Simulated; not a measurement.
**Geometry relaxation of C9H8**

The run: geometry relaxation of C9H8, SMILES C#Cc1ccccc1C. Method and program: RKS PBE0-D4/def2-TZVP.

Figures and captions count atoms from 1; the log counts them from 0 in places.

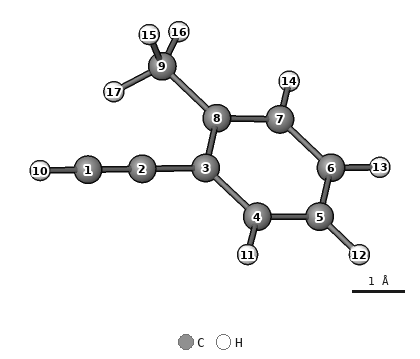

Figure 1. The input geometry (ball-and-stick view, seen at a tilt; atoms are numbered from 1 in the order of the input).

**Input file**
```yaml
crystal:
  periodic: [false, false, false]
  atoms:
    - { symbol: C, position_ang: [-2.17255478, 2.22006801, 0.61130734] }
    - { symbol: C, position_ang: [-1.25077479, 1.44928278, 0.36477421] }
    - { symbol: C, position_ang: [-0.17517283, 0.55242185, 0.07729765] }
    - { symbol: C, position_ang: [1.12663484, 1.06207395, -0.14688162] }
    - { symbol: C, position_ang: [2.19116423, 0.19931431, -0.42895037] }
    - { symbol: C, position_ang: [1.96643481, -1.18466487, -0.49046339] }
    - { symbol: C, position_ang: [0.67877844, -1.69633342, -0.26795711] }
    - { symbol: C, position_ang: [-0.4095773, -0.85371038, 0.017646] }
    - { symbol: C, position_ang: [-1.78892161, -1.40653458, 0.25465545] }
    - { symbol: H, position_ang: [-2.9831995, 2.90108293, 0.82839219] }
    - { symbol: H, position_ang: [1.28552598, 2.14908935, -0.09550704] }
    - { symbol: H, position_ang: [3.19824237, 0.60770441, -0.60213327] }
    - { symbol: H, position_ang: [2.79802665, -1.87130302, -0.71098171] }
    - { symbol: H, position_ang: [0.50877064, -2.78359382, -0.31697004] }
    - { symbol: H, position_ang: [-2.51655399, -0.99443293, -0.47522568] }
    - { symbol: H, position_ang: [-1.80137594, -2.51034145, 0.17544962] }
    - { symbol: H, position_ang: [-2.16726723, -1.12264313, 1.25873778] }
basis:
  gaussian: { orbitals: def2-TZVP }
hamiltonian:
  xc: pbe0
  dispersion: d4
relax:
  f_tol: 0.004
  max_steps: 150
```

Hardware: 4 threads of Arm Neoverse V1, 24 GiB of memory available, shared host.

Launched with:
```bash
dft run input.yaml --threads 4 --pin off --max-ram 10240MiB --backend cpu --events-out ev --progress --plain --runs-dir out
```

**Output**
```
The last accepted step is kept in [file] (removed where the run ends without a failure and the disk answers)
Engine: dft, aarch64-unknown-linux-gnu
Functional definition: PBE0
  parameter a = 0.25
  parameter kappa = 0.804
  parameter beta = 0.06672455060314922
  exchange = (1 - a)*pbe_x(kappa = kappa, mu = beta*pi^2/3) + a*exact_x
  correlation = pbe_c(beta = beta)
1972 factors; their error is unknown
mean field evaluation 1: about -9441.4540 eV, gradient 7.0e1 eV
mean field evaluation 2: about -9439.5187 eV, gradient 7.3e1 eV
mean field evaluation 4: about -9453.1972 eV, gradient 8.3e0 eV
mean field evaluation 8: about -9453.3503 eV, gradient 2.9e-1 eV
mean field evaluation 16: about -9453.3448 eV, gradient 1.1e-2 eV
mean field -9453.34477022 eV, -347.4040125983 hartree, gradient 1.7e-5 eV, S^2 0.000000; 0 other end points of the search recorded, 0 dependent functions left out
the calculation of the forces begins
reference -9453.34480809 eV, -347.4040139899 hartree; 31, 31 occupied and 296, 296 virtual orbitals, 1972 factors
relax step   1: F+E_penalty+E_count = -9453.76095026 eV  Δ(F+E_penalty+E_count) = +0.000e0 eV  max|allowed force component| = 1.406e0 eV/Å  Δτ_max = 0.0000 Å  (35 SCF iters, accepted)
these checks for a lower state are left out or cut short: starts, cluster_reference, orbital_swaps, neighbouring_geometries, increment
1972 factors; their error is unknown
mean field -9453.45348336 eV, -347.4080077325 hartree, gradient 1.0e-5 eV, S^2 0.000000; 0 other end points of the search recorded, 0 dependent functions left out
the calculation of the forces begins
reference -9453.45352090 eV, -347.4080091123 hartree; 31, 31 occupied and 296, 296 virtual orbitals, 1972 factors
relax step   2: F+E_penalty+E_count = -9453.87370678 eV  Δ(F+E_penalty+E_count) = -1.128e-1 eV  max|allowed force component| = 1.680e-1 eV/Å  Δτ_max = 0.0497 Å  (35 SCF iters, accepted)
these checks for a lower state are left out or cut short: starts, cluster_reference, orbital_swaps, neighbouring_geometries, increment
1972 factors; their error is unknown
mean field evaluation 32: about -9453.4577 eV, gradient 7.4e-1 eV
mean field -9453.45848701 eV, -347.4081916134 hartree, gradient 1.2e-5 eV, S^2 0.000000; 0 other end points of the search recorded, 0 dependent functions left out
the calculation of the forces begins
reference -9453.45852445 eV, -347.4081929893 hartree; 31, 31 occupied and 296, 296 virtual orbitals, 1972 factors
relax step   3: F+E_penalty+E_count = -9453.87984526 eV  Δ(F+E_penalty+E_count) = -6.138e-3 eV  max|allowed force component| = 5.298e-2 eV/Å  Δτ_max = 0.0110 Å  (37 SCF iters, accepted)
these checks for a lower state are left out or cut short: starts, cluster_reference, orbital_swaps, neighbouring_geometries, increment
1972 factors; their error is unknown
mean field -9453.45858049 eV, -347.4081950488 hartree, gradient 1.2e-5 eV, S^2 0.000000; 0 other end points of the search recorded, 0 dependent functions left out
the calculation of the forces begins
reference -9453.45861794 eV, -347.4081964248 hartree; 31, 31 occupied and 296, 296 virtual orbitals, 1972 factors
relax step   4: F+E_penalty+E_count = -9453.87989867 eV  Δ(F+E_penalty+E_count) = -5.341e-5 eV  max|allowed force component| = 1.359e-2 eV/Å  Δτ_max = 0.0016 Å  (36 SCF iters, accepted)
these checks for a lower state are left out or cut short: starts, cluster_reference, orbital_swaps, neighbouring_geometries, increment
1972 factors; their error is unknown
mean field -9453.45856414 eV, -347.4081944478 hartree, gradient 1.2e-5 eV, S^2 0.000000; 0 other end points of the search recorded, 0 dependent functions left out
the calculation of the forces begins
reference -9453.45860159 eV, -347.4081958240 hartree; 31, 31 occupied and 296, 296 virtual orbitals, 1972 factors
relax step   5: F+E_penalty+E_count = -9453.87990492 eV  Δ(F+E_penalty+E_count) = -6.246e-6 eV  max|allowed force component| = 1.448e-2 eV/Å  Δτ_max = 0.0070 Å  (36 SCF iters, accepted)
these checks for a lower state are left out or cut short: starts, cluster_reference, orbital_swaps, neighbouring_geometries, increment
1972 factors; their error is unknown
mean field -9453.45859216 eV, -347.4081954774 hartree, gradient 1.2e-5 eV, S^2 0.000000; 0 other end points of the search recorded, 0 dependent functions left out
the calculation of the forces begins
reference -9453.45862960 eV, -347.4081968535 hartree; 31, 31 occupied and 296, 296 virtual orbitals, 1972 factors
relax step   6: F+E_penalty+E_count = -9453.87992263 eV  Δ(F+E_penalty+E_count) = -1.771e-5 eV  max|allowed force component| = 6.299e-3 eV/Å  Δτ_max = 0.0022 Å  (36 SCF iters, accepted)
these checks for a lower state are left out or cut short: starts, cluster_reference, orbital_swaps, neighbouring_geometries, increment
1972 factors; their error is unknown
mean field evaluation 64: about -9453.4586 eV, gradient 1.2e-5 eV
mean field -9453.45858843 eV, -347.4081953403 hartree, gradient 1.2e-5 eV, S^2 0.000000; 0 other end points of the search recorded, 0 dependent functions left out
the calculation of the forces begins
reference -9453.45862587 eV, -347.4081967163 hartree; 31, 31 occupied and 296, 296 virtual orbitals, 1972 factors
relax step   7: F+E_penalty+E_count = -9453.87992400 eV  Δ(F+E_penalty+E_count) = -1.371e-6 eV  max|allowed force component| = 3.193e-3 eV/Å  Δτ_max = 0.0003 Å  (36 SCF iters, accepted)
```

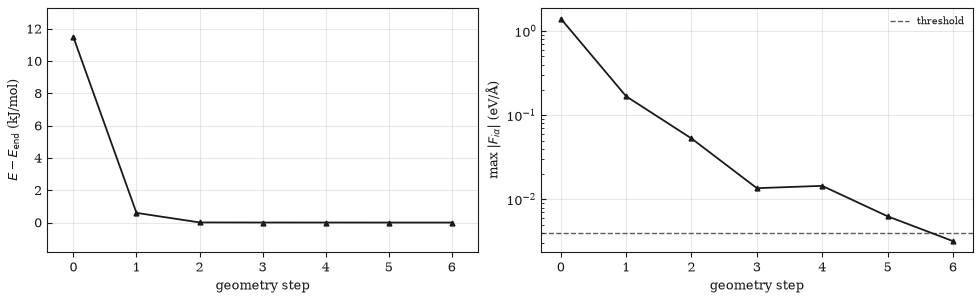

Figure 2. Progress of the relaxation, step by step (the first geometry is step 0 here and step 1 in the log).

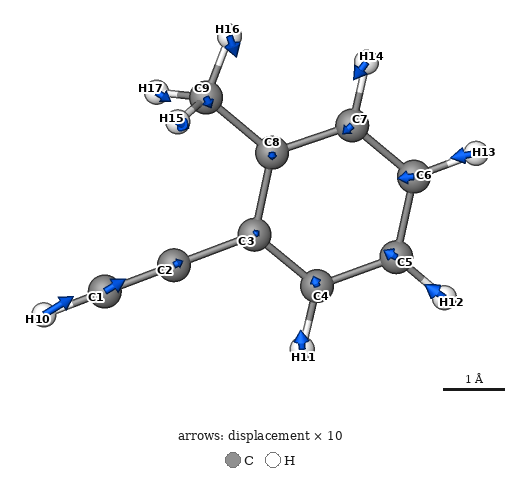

Figure 3. The starting structure with the displacements as blue arrows, magnified 10 times (ball-and-stick view, seen at a tilt). The two geometries are laid on each other by the best rigid fit. H10 moves most after the best rigid fit: 0.059 Å. Largest moves by element: H 0.059 Å, C 0.042 Å. Distances before and after: C1–C2 1.227 → 1.203 Å, C3–C8 1.427 → 1.405 Å, C3–C4 1.416 → 1.396 Å, C7–C8 1.406 → 1.389 Å. Over 6 geometry steps the energy falls by 11.5 kJ/mol. The largest force component goes from 1.4 to 0.0032 eV/Å. (Atoms are counted from 1 in the order of the input.)

```
1972 factors; their error is unknown
mean field -9453.45858843 eV, -347.4081953403 hartree, gradient 1.2e-5 eV, S^2 0.000000; 1 other end points of the search recorded, 0 dependent functions left out
the calculation of the forces begins
reference -9453.45862587 eV, -347.4081967163 hartree; 31, 31 occupied and 296, 296 virtual orbitals, 1972 factors
Total energy: -9453.87996144 eV, -347.4236805131 hartree
Atom 0 at    -2.146769     2.188052     0.603277 Å, force    -0.000489    -0.003193    -0.000055 eV/Å
Atom 1 at    -1.238368     1.437147     0.361472 Å, force     0.000307     0.002123     0.000080 eV/Å
Atom 2 at    -0.169220     0.543284     0.076045 Å, force     0.000375     0.000222    -0.000473 eV/Å
Atom 3 at     1.113955     1.047358    -0.145539 Å, force    -0.000283     0.000107     0.000379 eV/Å
Atom 4 at     2.165659     0.194265    -0.424367 Å, force    -0.000069    -0.000133    -0.000025 eV/Å
Atom 5 at     1.941330    -1.172687    -0.483839 Å, force    -0.000185    -0.000044    -0.000104 eV/Å
Atom 6 at     0.668354    -1.676633    -0.264334 Å, force    -0.000144    -0.000113     0.000149 eV/Å
Atom 7 at    -0.404301    -0.841158     0.017399 Å, force    -0.000413     0.000394     0.000385 eV/Å
Atom 8 at    -1.773491    -1.391522     0.252744 Å, force     0.000281    -0.000700    -0.000286 eV/Å
Atom 9 at    -2.947447     2.855565     0.816865 Å, force     0.000564     0.001329    -0.000038 eV/Å
Atom 10 at     1.270518     2.118093    -0.095034 Å, force    -0.000024     0.000141    -0.000068 eV/Å
Atom 11 at     3.157622     0.595575    -0.594740 Å, force     0.000079     0.000145    -0.000020 eV/Å
Atom 12 at     2.759042    -1.850102    -0.701732 Å, force     0.000127     0.000025     0.000042 eV/Å
Atom 13 at     0.499059    -2.747151    -0.312179 Å, force    -0.000076    -0.000164    -0.000003 eV/Å
Atom 14 at    -2.488539    -0.987478    -0.468795 Å, force     0.000046     0.000065    -0.000081 eV/Å
Atom 15 at    -1.776795    -2.478887     0.171624 Å, force    -0.000394    -0.000179    -0.000012 eV/Å
Atom 16 at    -2.142427    -1.116238     1.244323 Å, force     0.000296    -0.000024     0.000130 eV/Å
Dipole moment:     0.020854    -0.119520    -0.013463 e Å
```

**Trajectory as extended XYZ (Å, eV, eV/Å), 7 frames, from step=1 to step=7**
```
17
Properties=species:S:1:pos:R:3:forces:R:3 step=1 energy=-9453.76095
C    -2.1726    2.2201    0.6113    1.2612  -1.0729  -0.3388
C    -1.2508    1.4493    0.3648   -1.4063   1.2069   0.3768
C    -0.1752    0.5524    0.0773    0.4100  -0.3811  -0.1029
C     1.1266    1.0621   -0.1469   -0.1200  -0.2482   0.0019
C     2.1912    0.1993   -0.4289   -0.2376  -0.1005   0.0350
C     1.9664   -1.1847   -0.4905   -0.2080   0.1765   0.0654
C     0.6788   -1.6963   -0.2680   -0.0067   0.2373   0.0175
C    -0.4096   -0.8537    0.0176    0.4254   0.2673  -0.0725
C    -1.7889   -1.4065    0.2547   -0.2408  -0.0420   0.0464
H    -2.9832    2.9011    0.8284    0.4714  -0.3951  -0.1262
H     1.2855    2.1491   -0.0955   -0.0866  -0.5628  -0.0255
H     3.1982    0.6077   -0.6021   -0.5363  -0.2128   0.0941
H     2.7980   -1.8713   -0.7110   -0.4404   0.3626   0.1139
H     0.5088   -2.7836   -0.3170    0.0849   0.5655   0.0268
H    -2.5166   -0.9944   -0.4752    0.3734  -0.1969   0.3257
H    -1.8014   -2.5103    0.1754    0.0433   0.5347   0.0308
H    -2.1673   -1.1226    1.2587    0.2131  -0.1384  -0.4683
17
Properties=species:S:1:pos:R:3:forces:R:3 step=2 energy=-9453.87371
C    -2.1478    2.1939    0.6040   -0.1285   0.0925   0.0333
C    -1.2428    1.4388    0.3628    0.0636  -0.0252  -0.0128
C    -0.1721    0.5457    0.0775    0.1551  -0.1680  -0.0547
C     1.1158    1.0518   -0.1456   -0.0685  -0.0675   0.0131
C     2.1705    0.1966   -0.4254   -0.0443  -0.0336   0.0108
C     1.9470   -1.1748   -0.4847   -0.0537   0.0484   0.0059
C     0.6706   -1.6815   -0.2653   -0.0009   0.0514   0.0062
C    -0.4064   -0.8452    0.0173    0.1240   0.1291  -0.0082
C    -1.7778   -1.3957    0.2532   -0.0800  -0.0200   0.0134
H    -2.9495    2.8662    0.8180    0.1141  -0.0949  -0.0306
H     1.2722    2.1268   -0.0948   -0.0205  -0.1479  -0.0077
H     3.1662    0.6001   -0.5961   -0.1402  -0.0569   0.0225
H     2.7685   -1.8540   -0.7044   -0.1136   0.0946   0.0335
H     0.5014   -2.7564   -0.3135    0.0251   0.1492   0.0057
H    -2.4960   -0.9896   -0.4713    0.1053  -0.0590   0.0990
H    -1.7830   -2.4875    0.1728    0.0051   0.1490   0.0099
H    -2.1489   -1.1177    1.2485    0.0579  -0.0413  -0.1394
17
Properties=species:S:1:pos:R:3:forces:R:3 step=3 energy=-9453.87984
C    -2.1452    2.1903    0.6035    0.0454  -0.0510  -0.0132
C    -1.2395    1.4355    0.3613   -0.0366   0.0530   0.0087
C    -0.1703    0.5427    0.0752    0.0083  -0.0280   0.0097
C     1.1128    1.0470   -0.1452   -0.0121   0.0040  -0.0038
C     2.1647    0.1945   -0.4240    0.0038   0.0004  -0.0055
C     1.9411   -1.1723   -0.4844   -0.0003  -0.0001   0.0105
C     0.6687   -1.6769   -0.2644   -0.0011  -0.0035  -0.0021
C    -0.4041   -0.8423    0.0174   -0.0097   0.0204  -0.0057
C    -1.7731   -1.3925    0.2525    0.0019  -0.0029   0.0008
H    -2.9438    2.8593    0.8173   -0.0156   0.0146   0.0043
H     1.2685    2.1176   -0.0946    0.0042   0.0106   0.0008
H     3.1561    0.5963   -0.5945    0.0108   0.0044   0.0000
H     2.7593   -1.8490   -0.7012    0.0083  -0.0074  -0.0061
H     0.4998   -2.7472   -0.3123   -0.0003  -0.0107   0.0001
H    -2.4878   -0.9893   -0.4696   -0.0048   0.0034  -0.0056
H    -1.7766   -2.4797    0.1724    0.0006  -0.0092  -0.0008
H    -2.1425   -1.1165    1.2434   -0.0029   0.0021   0.0080
17
Properties=species:S:1:pos:R:3:forces:R:3 step=4 energy=-9453.87990
C    -2.1451    2.1902    0.6031   -0.0104  -0.0034   0.0020
C    -1.2393    1.4361    0.3618    0.0094   0.0104   0.0009
C    -0.1699    0.5426    0.0768   -0.0001  -0.0136  -0.0112
C     1.1129    1.0473   -0.1455   -0.0028   0.0018   0.0060
C     2.1649    0.1946   -0.4243    0.0031   0.0006   0.0021
C     1.9414   -1.1724   -0.4835   -0.0025  -0.0001  -0.0063
C     0.6686   -1.6769   -0.2645    0.0012  -0.0023   0.0011
C    -0.4044   -0.8420    0.0172   -0.0011   0.0079   0.0075
C    -1.7734   -1.3927    0.2526   -0.0012  -0.0014  -0.0010
H    -2.9445    2.8593    0.8164    0.0013   0.0008  -0.0003
H     1.2689    2.1181   -0.0947    0.0012   0.0006  -0.0010
H     3.1567    0.5964   -0.5945    0.0004   0.0004  -0.0012
H     2.7593   -1.8493   -0.7021    0.0011  -0.0009   0.0023
H     0.4996   -2.7475   -0.3124    0.0005  -0.0007  -0.0008
H    -2.4884   -0.9890   -0.4691   -0.0008   0.0003  -0.0005
H    -1.7767   -2.4801    0.1718    0.0006  -0.0006  -0.0003
H    -2.1425   -1.1172    1.2440    0.0001   0.0002   0.0007
17
Properties=species:S:1:pos:R:3:forces:R:3 step=5 energy=-9453.87990
C    -2.1466    2.1880    0.6032    0.0014  -0.0041  -0.0004
C    -1.2371    1.4384    0.3614   -0.0145  -0.0033   0.0033
C    -0.1688    0.5436    0.0762    0.0049  -0.0010  -0.0040
C     1.1144    1.0474   -0.1456   -0.0018  -0.0003   0.0018
C     2.1657    0.1939   -0.4245    0.0038   0.0047   0.0010
C     1.9412   -1.1730   -0.4837    0.0000   0.0026  -0.0025
C     0.6681   -1.6766   -0.2644    0.0011   0.0026   0.0009
C    -0.4043   -0.8408    0.0174   -0.0027  -0.0002   0.0019
C    -1.7735   -1.3911    0.2528    0.0008  -0.0011  -0.0007
H    -2.9487    2.8538    0.8167    0.0024   0.0031  -0.0003
H     1.2703    2.1182   -0.0947    0.0053  -0.0014  -0.0019
H     3.1576    0.5954   -0.5950    0.0012  -0.0021  -0.0002
H     2.7590   -1.8503   -0.7016   -0.0007  -0.0012   0.0002
H     0.4987   -2.7472   -0.3125   -0.0017   0.0015   0.0008
H    -2.4890   -0.9876   -0.4687    0.0016   0.0011  -0.0003
H    -1.7762   -2.4785    0.1717   -0.0022  -0.0016   0.0003
H    -2.1426   -1.1161    1.2444    0.0011   0.0007   0.0002
17
Properties=species:S:1:pos:R:3:forces:R:3 step=6 energy=-9453.87992
C    -2.1465    2.1882    0.6033   -0.0063   0.0003   0.0014
C    -1.2383    1.4373    0.3614    0.0029  -0.0005  -0.0013
C    -0.1692    0.5433    0.0759    0.0014  -0.0003   0.0016
C     1.1140    1.0474   -0.1455   -0.0015   0.0003  -0.0009
C     2.1657    0.1943   -0.4243   -0.0003   0.0005  -0.0003
C     1.9413   -1.1727   -0.4839    0.0003  -0.0007   0.0012
C     0.6683   -1.6766   -0.2643    0.0012  -0.0002  -0.0004
C    -0.4044   -0.8411    0.0174    0.0008  -0.0008  -0.0014
C    -1.7735   -1.3917    0.2527   -0.0002   0.0009   0.0004
H    -2.9475    2.8555    0.8170    0.0025   0.0006  -0.0004
H     1.2704    2.1181   -0.0950    0.0004  -0.0008   0.0002
H     3.1577    0.5956   -0.5947   -0.0008  -0.0005   0.0002
H     2.7591   -1.8501   -0.7017   -0.0008   0.0001  -0.0002
H     0.4990   -2.7472   -0.3121    0.0001   0.0006   0.0000
H    -2.4885   -0.9877   -0.4690    0.0002  -0.0002   0.0007
H    -1.7769   -2.4791    0.1718    0.0005   0.0009  -0.0001
H    -2.1425   -1.1162    1.2443   -0.0002  -0.0003  -0.0005
17
Properties=species:S:1:pos:R:3:forces:R:3 step=7 energy=-9453.87992
C    -2.1468    2.1881    0.6033   -0.0005  -0.0032  -0.0001
C    -1.2384    1.4371    0.3615    0.0003   0.0021   0.0001
C    -0.1692    0.5433    0.0760    0.0004   0.0002  -0.0005
C     1.1140    1.0474   -0.1455   -0.0003   0.0001   0.0004
C     2.1657    0.1943   -0.4244   -0.0001  -0.0001   0.0000
C     1.9413   -1.1727   -0.4838   -0.0002   0.0000  -0.0001
C     0.6684   -1.6766   -0.2643   -0.0001  -0.0001   0.0001
C    -0.4043   -0.8412    0.0174   -0.0004   0.0004   0.0004
C    -1.7735   -1.3915    0.2527    0.0003  -0.0007  -0.0003
H    -2.9474    2.8556    0.8169    0.0006   0.0013   0.0000
H     1.2705    2.1181   -0.0950    0.0000   0.0001  -0.0001
H     3.1576    0.5956   -0.5947    0.0001   0.0001   0.0000
H     2.7590   -1.8501   -0.7017    0.0001   0.0000   0.0000
H     0.4991   -2.7472   -0.3122   -0.0001  -0.0002   0.0000
H    -2.4885   -0.9875   -0.4688    0.0000   0.0001  -0.0001
H    -1.7768   -2.4789    0.1716   -0.0004  -0.0002   0.0000
H    -2.1424   -1.1162    1.2443    0.0003   0.0000   0.0001
```

**Summary**

```csv
quantity,value
outcome,converged
total energy,−9453.8800 eV
mean-field energy,−9453.4586 eV
SCF solution under orbital rotations,stable
largest force (length of the vector) at the end,0.003 eV/Å
wall time,96 s (CPU time 6.2 min)
peak memory,1.4 GiB
```
